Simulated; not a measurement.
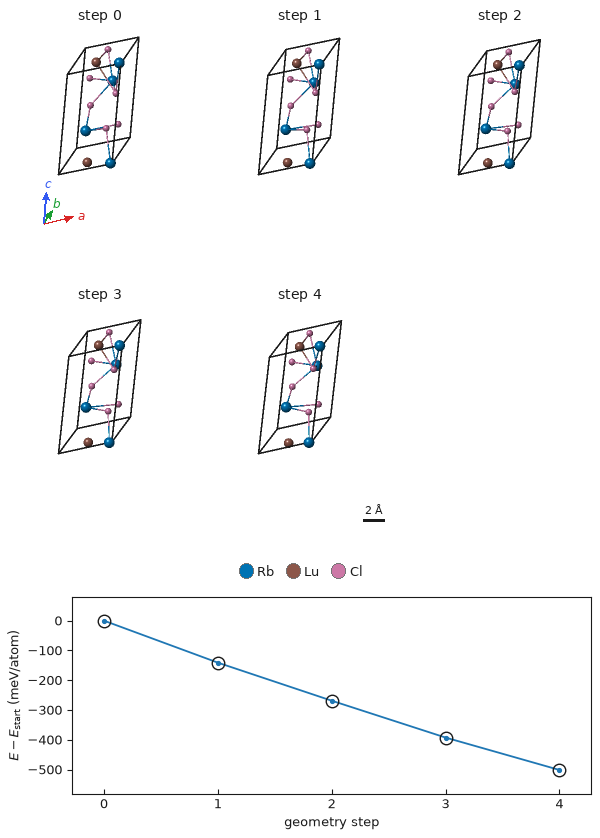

Frames of a relaxation of crystalline Rb$_{3}$LuCl$_{6}$ (built on the Pr3NF6-1 type type), marked on the history of the run. Style: ball-and-stick. Shown: the cell of the calculation, slightly off an axis.

Method: DFT, PBEsol, plane waves, PAW. (plane-wave cutoff 420 eV; k-point mesh 4 × 4 × 4; occupations fermi dirac; smearing width 0.03 eV; no spin polarisation; cell and atoms relaxed; force threshold 0.01 eV/Å; at most 120 steps)

Describe the path.

Answer. The run was cut off at its time limit before the relaxation converged, so the last structure is only a point on the way. The energy falls by 501 meV per atom in 4 geometry steps. The largest force component goes from 1.9 to 1.9 eV/Å. The pressure goes from −1.37 to −1.16 GPa. The largest move relative to the cell is that of a Cl atom, 0.70 Å roughly along [−1 0 1]. By element the largest moves are Cl 0.70 Å, Rb 0.56 Å, Lu 0.20 Å. The drawn cell changes as follows: a 5.420 → 5.398 Å (−0.4 %), b 8.053 → 7.848 Å (−2.5 %), c 9.627 → 9.270 Å (−3.7 %), α 65.8° → 66.8°, β 75.5° → 73.0°, γ 89.7° → 88.3°; the volume changes by −6.9 %. Near-neighbour distances that change, for instance: Cl–Lu 3.655 → 2.562 Å, Cl–Rb 3.361 → 2.884 Å, Lu–Rb 3.149 → 3.584 Å, Cl–Rb 3.430 → 3.018 Å. Among the angles between lasting bonds that change: Rb–Cl–Rb 97.7° → 129.0°, Cl–Rb–Cl 136.7° → 107.5°, Rb–Cl–Rb 101.1° → 123.1°. The space group stays P1 (No. 1). From step 0 to 1: a Rb atom moves most (0.20 Å), volume −1.7 %, energy −141 meV per atom. From step 1 to 2: a Cl atom moves most (0.19 Å), volume −1.9 %, energy −128 meV per atom. From step 2 to 3: a Cl atom moves most (0.19 Å), volume −1.8 %, energy −124 meV per atom. From step 3 to 4: a Cl atom moves most (0.19 Å), volume −1.6 %, energy −109 meV per atom.

```
step  E − E(0), meV/atom  largest force component, eV/Å  pressure, GPa  volume, Å³/atom
   0                0.00                         1.8570          -1.37           36.884
   1             -141.00                         1.6949          -1.69           36.249
   2             -268.77                         2.0833          -1.81           35.564
   3             -392.58                         2.2724          -1.69           34.923
   4             -501.39                         1.8554          -1.16           34.349
```

The PBEsol relaxation behind this (10 atoms in its input) was stopped at its time limit after 5.7 min of wall time on 4 threads of Intel Xeon at 2.5 GHz (Skylake/Cascade Lake), with a peak memory of 1.1 GiB. Command: `dft run input.yaml --threads 4 --pin off --max-ram 4608MiB --backend cpu --events-out ev --progress --plain --runs-dir out`. The host was shared, so the time is rough. The program was a development build.
